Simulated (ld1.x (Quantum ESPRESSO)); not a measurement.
# Chromium: generating and testing a TM potential

Aim: build the potential from the settings below, then test how well it stands in for the atom: other configurations, scattering, ghost states and the plane-wave cutoff that it needs.

Program: ld1.x (Quantum ESPRESSO) 7.5. Reference atom: PBE, scalar-relativistic, spherical and spin-unpolarised. All values are calculated.

### 1 The atom and the settings

The settings as typed:

- element: chromium (Cr, Z = 24)
- type: norm-conserving Troullier–Martins (Kleinman–Bylander form)
- frozen core: [Ar]
- valence charge: 6
- reference configuration: 3d5 4s1 4p0
- partial waves: 4s (bound): rc 2.50 bohr; 4p (bound, empty): rc 3.80 bohr; 4f channel at 0.3 Ry: rc 4.00 bohr; 3d (bound): rc 1.20 bohr
- local potential: the d channel
- core correction: not asked for

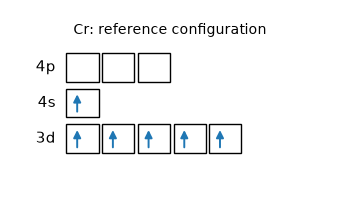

The outer shells as boxes. The arrows follow Hund's rule for the drawing; the calculation itself is spin-unpolarised.

The nodes and maxima of the atom's own shells, from an earlier all-electron run, set the scale for the radii.

All-electron outer shells of the reference configuration (PBE, scalar-relativistic, ld1.x):

| shell | level (eV) | outermost node (bohr) | outermost maximum (bohr) |
| --- | --- | --- | --- |
| 3s | -73.99 | 0.36 | 0.78 |
| 3p | -45.44 | 0.33 | 0.80 |
| 4s | -4.01 | 1.12 | 2.74 |
| 3d | -2.91 | – | 0.84 |
| 4p | -0.99 | 1.25 | 3.94 |

### 2 Generating the potential

Cr.in

```
 &input
   title='Cr', zed=24., rel=1, dft='PBE', iswitch=3,
   config='[Ar] 3d5 4s1 4p0 4f-2',
   nld=4, rlderiv=4.35, eminld=-2.0, emaxld=5.0, deld=0.02
 /
 &inputp
   pseudotype=2, tm=.true., lloc=2,
   nlcc=.false.,
   file_pseudopw='Cr.UPF', file_wfcaegen='ae.wfc', file_wfcncgen='nc.wfc', file_beta='beta', file_chi='chi'
 /
4
4S  1  0   1.00   0.00  2.50  2.50  0.0
4P  2  1   0.00   0.00  3.80  3.80  0.0
4F  4  3  -2.00   0.30  4.00  4.00  0.0
3D  3  2   5.00   0.00  1.20  1.20  0.0
 &test
   configts(1)='3d5 4s1 4p0'
 /
```

Started as:

```sh
$ ld1.x < Cr.in > Cr.out
```

Output in Cr.out (without the banner and most projector matrices):

```text
     Program LD1 v.7.5
     --------------------------- All-electron run ----------------------------

     Cr
     scalar relativistic calculation

     atomic number is 24.00
     dft =PBE   lsd =0 sic =0 latt =0  beta=0.20 tr2=1.0E-14
     Exchange-correlation= PBE
                           (   1   4   3   4   0   0   0)
     mesh =1183 r(mesh) =  99.18097 a.u. xmin = -7.00 dx = 0.01250
     1 Ry =  13.60569312 eV, c = 137.03599908

     n l     nl                  e(Ry)          e(Ha)          e(eV)
     1 0     1S 1( 2.00)      -432.2430      -216.1215     -5880.9659
     2 0     2S 1( 2.00)       -49.0343       -24.5172      -667.1462
     2 1     2P 1( 6.00)       -41.2106       -20.6053      -560.6988
     3 0     3S 1( 2.00)        -5.4382        -2.7191       -73.9910
     3 1     3P 1( 6.00)        -3.3400        -1.6700       -45.4429
     3 2     3D 1( 5.00)        -0.2141        -0.1070        -2.9129
     4 0     4S 1( 1.00)        -0.2945        -0.1473        -4.0069
     4 1     4P 1( 0.00)        -0.0727        -0.0363        -0.9885

     final scf error:  2.9E-15 reached in  30 iterations

     Etot =   -2101.058399 Ry,   -1050.529200 Ha,  -28586.355814 eV

     Ekin =    2122.324354 Ry,    1061.162177 Ha,   28875.693865 eV
     Encl =   -5013.937674 Ry,   -2506.968837 Ha,  -68218.097330 eV
     Eh   =     887.776586 Ry,     443.888293 Ha,   12078.815786 eV
     Exc  =     -97.221665 Ry,     -48.610832 Ha,   -1322.768135 eV

     normalization and overlap integrals

     s(1S/1S) =  1.000000  <r> =   0.0636  <r2> =    0.0054  r(max) =   0.0417
     s(2S/2S) =  1.000000  <r> =   0.2931  <r2> =    0.1015  r(max) =   0.2428
     s(2P/2P) =  1.000000  <r> =   0.2598  <r2> =    0.0831  r(max) =   0.1988
     s(3S/3S) =  1.000000  <r> =   0.9019  <r2> =    0.9400  r(max) =   0.7764
     s(3P/3P) =  1.000000  <r> =   0.9660  <r2> =    1.1034  r(max) =   0.7961
     s(3D/3D) =  1.000000  <r> =   1.5165  <r2> =    3.3298  r(max) =   0.8369
     s(4S/4S) =  1.000000  <r> =   3.4357  <r2> =   13.7956  r(max) =   2.7441
     s(4P/4P) =  1.000000  <r> =   5.2574  <r2> =   33.3166  r(max) =   3.9430

     ------------------------ End of All-electron run ------------------------

     --------------------- Generating NC pseudopotential ---------------------

      Generating local pot.: lloc=2, matching radius rcloc =   1.2000

      Wfc   4S  rcut= 2.514  Using Troullier-Martins method

      Wfc   4P  rcut= 3.846  Using Troullier-Martins method

      Wfc   4F  rcut= 4.043  Using Troullier-Martins method

     ------------------- End of pseudopotential generation -------------------

     [... the all-electron block is printed once more ...]


     Computing logarithmic derivative in   4.33064
     Computing logarithmic derivative in   4.33064
     Computing the partial wave expansion
     R is outside the sphere for l=    0 j= 0.00
     R is outside the sphere for l=    1 j= 0.00
       no projector for channel:   2
     R is outside the sphere for l=    3 j= 0.00

     ---------------------- Testing the pseudopotential ----------------------

     Cr
     scalar relativistic calculation

     atomic number is 24.00   valence charge is  6.00
     dft =PBE   lsd =0 sic =0 latt =0  beta=0.20 tr2=1.0E-14
     mesh =1183 r(mesh) =  99.18097 xmin = -7.00 dx = 0.01250

     n l     nl             e AE (Ry)        e PS (Ry)    De AE-PS (Ry)
     3 2     3D   1( 5.00)       -0.21409       -0.21409       -0.00001
     1 0     4S   1( 1.00)       -0.29450       -0.29450        0.00000
     2 1     4P   1( 0.00)       -0.07265       -0.07265        0.00000

     eps = 5.2E-15  iter = 28

     Etot =   -2101.058399 Ry,   -1050.529200 Ha,  -28586.355814 eV
     Etotps =   -19.376879 Ry,      -9.688439 Ha,    -263.635868 eV

     Ekin =      42.727552 Ry,      21.363776 Ha,     581.337963 eV
     Encl =     -76.998312 Ry,     -38.499156 Ha,   -1047.615400 eV
     Ehrt =      19.419159 Ry,       9.709579 Ha,     264.211117 eV
     Ecxc =      -4.832132 Ry,      -2.416066 Ha,     -65.744504 eV
     Epseu=       0.306854 Ry,       0.153427 Ha,       4.174956 eV

     ---------------------- End of pseudopotential test ----------------------
```

It took 1.5 s on 1 thread of Neoverse-V2, shared host. (Generation and the later configuration tests together.)

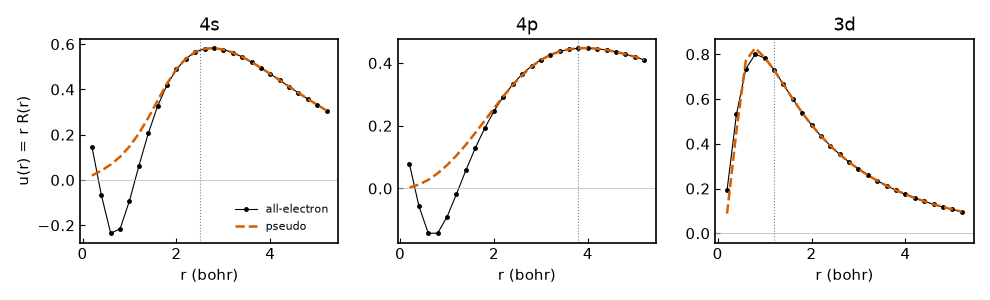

Bound waves of the atom and their pseudo partners (4s, 4p, 3d), with the matching radii dotted. The curves join 26 sampled radii, too few to resolve the innermost nodes.

### 3 Testing the new file in other configurations

Cr.test.in

```
 &input
   title='Cr', zed=24., rel=1, dft='PBE', iswitch=2,
   config='[Ar] 3d5 4s1 4p0 4f-2'
 /
 &test
   file_pseudo='Cr.UPF', nconf=8,
   configts(1)='3d5 4s1 4p0',
   configts(2)='3d5 4s0 4p0',
   configts(3)='3d4 4s0 4p0',
   configts(4)='3d3 4s0 4p0',
   configts(5)='3d5.5 4s0.5 4p0',
   configts(6)='3d5 4s0.5 4p0',
   configts(7)='3d4 4s1 4p0',
   configts(8)='3d4 4s1 4p1'
 /
```

Started as:

```sh
$ ld1.x < Cr.test.in > Cr.test.out
```

Cr.test.out, the pseudopotential blocks, each with the warnings that came before it:

```text
     ---------------------- Testing the pseudopotential ----------------------

     Cr
     scalar relativistic calculation

     atomic number is 24.00   valence charge is  6.00
     dft =PBE   lsd =0 sic =0 latt =0  beta=0.20 tr2=1.0E-14
     mesh =1183 r(mesh) =  99.18097 xmin = -7.00 dx = 0.01250

     n l     nl             e AE (Ry)        e PS (Ry)    De AE-PS (Ry)
     3 2     3D   1( 5.00)       -0.21409       -0.21409       -0.00001
     1 0     4S   1( 1.00)       -0.29450       -0.29450        0.00000
     2 1     4P   1( 0.00)       -0.07265       -0.07265        0.00000

     eps = 7.5E-15  iter = 29

     Etot =   -2101.058399 Ry,   -1050.529200 Ha,  -28586.355814 eV
     Etotps =   -19.376879 Ry,      -9.688439 Ha,    -263.635868 eV

     Ekin =      42.727552 Ry,      21.363776 Ha,     581.337963 eV
     Encl =     -76.998312 Ry,     -38.499156 Ha,   -1047.615400 eV
     Ehrt =      19.419159 Ry,       9.709579 Ha,     264.211117 eV
     Ecxc =      -4.832132 Ry,      -2.416066 Ha,     -65.744504 eV
     Epseu=       0.306854 Ry,       0.153427 Ha,       4.174956 eV

     ---------------------- End of pseudopotential test ----------------------

     ---------------------- Testing the pseudopotential ----------------------

     Cr
     [...]
     n l     nl             e AE (Ry)        e PS (Ry)    De AE-PS (Ry)
     3 2     3D   1( 5.00)       -0.72577       -0.71810       -0.00767  !
     1 0     4S   1( 0.00)       -0.73147       -0.72729       -0.00417
     2 1     4P   1( 0.00)       -0.44104       -0.43919       -0.00185

     eps = 3.6E-15  iter = 15

     Etot =   -2100.551196 Ry,   -1050.275598 Ha,  -28579.454958 eV
     Etotps =   -18.870741 Ry,      -9.435371 Ha,    -256.749517 eV
     dEtot_ae =       0.507204 Ry
     dEtot_ps =       0.506137 Ry,   Delta E=       0.001066 Ry

     [...]
     ---------------------- End of pseudopotential test ----------------------

     Warning: n=1, l=0 expected 0 nodes, found 1
     Warning: n=2, l=1 expected 0 nodes, found 1
     ---------------------- Testing the pseudopotential ----------------------

     Cr
     [...]
     n l     nl             e AE (Ry)        e PS (Ry)    De AE-PS (Ry)
     3 2     3D   1( 4.00)       -1.67988       -1.67802       -0.00186
     1 0     4S   1( 0.00)       -1.37009       -1.37009        0.00000
     2 1     4P   1( 0.00)       -0.98872       -0.98872        0.00000

     eps = 4.1E-15  iter = 23

     Etot =   -2099.371357 Ry,   -1049.685678 Ha,  -28563.402430 eV
     Etotps =   -17.698087 Ry,      -8.849044 Ha,    -240.794747 eV
     dEtot_ae =       1.687043 Ry
     dEtot_ps =       1.678791 Ry,   Delta E=       0.008251 Ry

     [...]
     ---------------------- End of pseudopotential test ----------------------

     ---------------------- Testing the pseudopotential ----------------------

     Cr
     [...]
     n l     nl             e AE (Ry)        e PS (Ry)    De AE-PS (Ry)
     3 2     3D   1( 3.00)       -2.87533       -2.91254        0.03721  !
     1 0     4S   1( 0.00)       -2.13084       -2.13084        0.00000
     2 1     4P   1( 0.00)       -1.66504       -1.66504        0.00000

     eps = 2.2E-16  iter = 14

     Etot =   -2097.111372 Ry,   -1048.555686 Ha,  -28532.653769 eV
     Etotps =   -15.423129 Ry,      -7.711564 Ha,    -209.842355 eV
     dEtot_ae =       3.947027 Ry
     dEtot_ps =       3.953750 Ry,   Delta E=      -0.006723 Ry

     [...]
     ---------------------- End of pseudopotential test ----------------------

     ---------------------- Testing the pseudopotential ----------------------

     Cr
     [...]
     n l     nl             e AE (Ry)        e PS (Ry)    De AE-PS (Ry)
     3 2     3D   1( 5.50)       -0.14274       -0.14203       -0.00071
     1 0     4S   1( 0.50)       -0.27284       -0.27479        0.00195
     2 1     4P   1( 0.00)       -0.06427       -0.06536        0.00109

     eps = 6.3E-15  iter = 36

     Etot =   -2101.005039 Ry,   -1050.502520 Ha,  -28585.629816 eV
     Etotps =   -19.322723 Ry,      -9.661361 Ha,    -262.899037 eV
     dEtot_ae =       0.053360 Ry
     dEtot_ps =       0.054156 Ry,   Delta E=      -0.000796 Ry

     [...]
     ---------------------- End of pseudopotential test ----------------------

     ---------------------- Testing the pseudopotential ----------------------

     Cr
     [...]
     n l     nl             e AE (Ry)        e PS (Ry)    De AE-PS (Ry)
     3 2     3D   1( 5.00)       -0.45608       -0.45358       -0.00250
     1 0     4S   1( 0.50)       -0.50443       -0.50379       -0.00064
     2 1     4P   1( 0.00)       -0.24687       -0.24682       -0.00005

     eps = 6.4E-15  iter = 36

     Etot =   -2100.859459 Ry,   -1050.429729 Ha,  -28583.649091 eV
     Etotps =   -19.177999 Ry,      -9.588999 Ha,    -260.929966 eV
     dEtot_ae =       0.198940 Ry
     dEtot_ps =       0.198880 Ry,   Delta E=       0.000060 Ry

     [...]
     ---------------------- End of pseudopotential test ----------------------

     BEWARE! Errors in PS-KS equations
     ---------------------- Testing the pseudopotential ----------------------

     Cr
     [...]
     n l     nl             e AE (Ry)        e PS (Ry)    De AE-PS (Ry)
     3 2     3D   1( 4.00)       -1.01463       -1.67802        0.66339  !
     1 0     4S   1( 1.00)       -0.83821       -0.85348        0.01527  !
     2 1     4P   1( 0.00)       -0.51648       -0.51648        0.00000

     eps = 6.3E-15  iter = 41

     Etot =   -2100.471365 Ry,   -1050.235683 Ha,  -28578.368807 eV
     Etotps =   -18.551565 Ry,      -9.275782 Ha,    -252.406898 eV
     dEtot_ae =       0.587034 Ry
     dEtot_ps =       0.825314 Ry,   Delta E=      -0.238280 Ry

     [...]
     ---------------------- End of pseudopotential test ----------------------

     Warning: convergence not achieved
     ---------------------- Testing the pseudopotential ----------------------

     Cr
     [...]
     n l     nl             e AE (Ry)        e PS (Ry)    De AE-PS (Ry)
     3 2     3D   1( 4.00)       -0.54691       -0.55896        0.01204  !
     1 0     4S   1( 1.00)       -0.42770       -0.42464       -0.00306
     2 1     4P   1( 1.00)       -0.15520       -0.15371       -0.00149

     eps = 3.3E-13  iter =201

     Etot =   -2100.800717 Ry,   -1050.400359 Ha,  -28582.849872 eV
     Etotps =   -19.114288 Ry,      -9.557144 Ha,    -260.063134 eV
     dEtot_ae =       0.257682 Ry
     dEtot_ps =       0.262591 Ry,   Delta E=      -0.004909 Ry

     [...]
     ---------------------- End of pseudopotential test ----------------------
```

1 test gave no usable energy difference (3d4 4s1 4p0).

The tests as a table, with energies relative to 3d5 4s1 4p0. A star marks tests that logged a warning.

| valence configuration | charge | ΔE all-electron (eV) | error AE − PS (meV) |
| --- | --- | --- | --- |
| 3d5 4s0 4p0 | +1 | 6.901 | +15 |
| 3d4 4s0 4p0 * | +2 | 22.953 | +112 |
| 3d3 4s0 4p0 | +3 | 53.702 | -91 |
| 3d5.5 4s0.5 4p0 | 0 | 0.726 | -11 |
| 3d5 4s0.5 4p0 | +0.5 | 2.707 | +0.8 |
| 3d4 4s1 4p1 * | 0 | 3.506 | -67 |

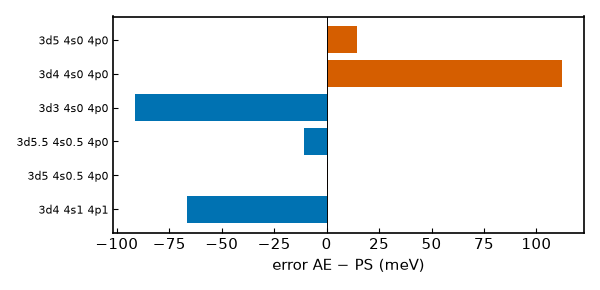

Error of the potential in each test configuration.

### 4 Logarithmic derivatives

Taken from the files of the generation run. The phase is arctan(r·u′/u) with u = r·R, unwrapped, with energies in Ry. A pole is an energy at which the radial function vanishes at the test radius. The pseudo phase is shifted by a multiple of π to meet the all-electron one at the reference energy. Levels narrower than the energy grid can be missing from the poles. The last column is the largest difference on the grid between −1 and +1 Ry.

```tsv
channel	radius (bohr)	reference (Ry)	poles AE	poles PS	window around the reference with phases within 0.05 rad (Ry)	largest difference near zero (rad)
s	4.33	-0.29	-0.01, 2.48	-0.01, 1.62, 3.14	below 0.6	0.315
p	4.33	-0.07	0.47, 3.05	0.46, 2.52	below 1.1	0.020
d	4.33	-0.21	-0.19, 1.37, 4.05	-0.19, 1.38, 4.10	below 2.4	0.005
f	4.33	0.30	1.85, 4.40	1.89	below 2.4	0.008
```

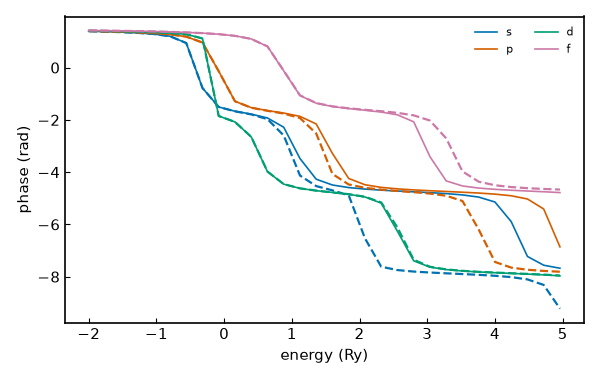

Phases by channel: all-electron solid, pseudo dashed.

### 5 Cutoff and ghost test in a Bessel basis

This step uses the generator's waves and projectors in a separate script. Basis: spherical Bessel functions vanishing at 20 bohr, q² up to the cutoff; potential fixed at the reference.

All-electron valence levels (Ry): 4s -0.2945, 4p -0.0727, 3d -0.2141. The lowest levels of each channel (Ry) by cutoff; the last column sums, over occupied levels, occupation times the distance from the level at 400 Ry. A positive value at high cutoff is not a bound level.

| cutoff (Ry) | s #1 | s #2 | p #1 | p #2 | f #1 | d #1 | Σ f·Δε (mRy) |
| --- | --- | --- | --- | --- | --- | --- | --- |
| 8 | -4.8505 | -0.2921 | -0.0726 | 0.0492 | 0.1056 | 0.0491 | 1318.5 |
| 15 | -11.6042 | -0.2939 | -0.3261 | -0.0726 | 0.1056 | 0.0485 | 1313.3 |
| 21 | -15.8107 | -0.2944 | -1.9114 | -0.0726 | 0.1056 | 0.0478 | 1309.3 |
| 35 | -19.6103 | -0.2945 | -5.4393 | -0.0726 | 0.1056 | 0.0455 | 1298.1 |
| 45 | -20.8345 | -0.2945 | -6.8828 | -0.0726 | 0.1056 | 0.0406 | 1273.2 |
| 60 | -21.6649 | -0.2945 | -7.9922 | -0.0726 | 0.1056 | -0.0136 | 1002.4 |
| 80 | -21.9244 | -0.2945 | -8.6592 | -0.0726 | 0.1056 | -0.1263 | 438.7 |
| 110 | -21.9780 | -0.2945 | -8.8518 | -0.0726 | 0.1056 | -0.2037 | 51.7 |
| 140 | -21.9788 | -0.2945 | -8.8649 | -0.0726 | 0.1056 | -0.2137 | 2.2 |
| 160 | -21.9801 | -0.2945 | -8.8650 | -0.0726 | 0.1056 | -0.2140 | 0.6 |
| 200 | -21.9820 | -0.2945 | -8.8658 | -0.0726 | 0.1056 | -0.2140 | 0.4 |
| 400 | -21.9824 | -0.2945 | -8.8666 | -0.0726 | 0.1056 | -0.2141 | 0.0 |

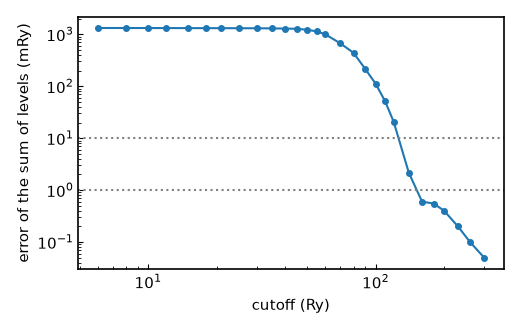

Occupation-weighted error of the valence levels against the cutoff; the dotted lines mark 10 and 1 mRy.

The sum stays within 10 mRy from 140 Ry and within 1 mRy from 160 Ry. The sum leaves out empty levels, which can need more. Ghost test: ghost states, bound below the all-electron valence or empty levels of the same l: s at -299.1 eV, p at -120.6 eV.

### 6 Results

| quantity | value |
| --- | --- |
| cutoffs for 10 and 1 mRy, occupied levels | 140 Ry and 160 Ry |
| bound ghosts | s at -299.09 eV, p at -120.64 eV |
| largest test error (AE − PS) | +112 meV, for 3d4 4s0 4p0 (one of 3 tests with a warning) (1 test unsolved) |
| largest phase difference near zero energy, channels read | 0.315 rad |

In words: It has a bound ghost (s, p), a state that the atom doesn't have, and that rules the file out. By total energies transferability is poor: the largest error is 112 meV on 23.0 eV, for 3d4 4s0 4p0. Of the tests 1 gave no usable energy difference, which is a warning in itself. It counts as very hard, with 140 Ry needed at the looser tolerance. The slowest occupied level is 3d: taken alone it needs 140 Ry to come within 1 mRy, against 15 Ry for 4s. Of the channels read, s scatters worst near zero energy, by up to 0.32 rad. The pseudo curves have a pole with no partner nearby in the atom's: s at 1.62 Ry. At positive energy that is a spurious or a displaced resonance.
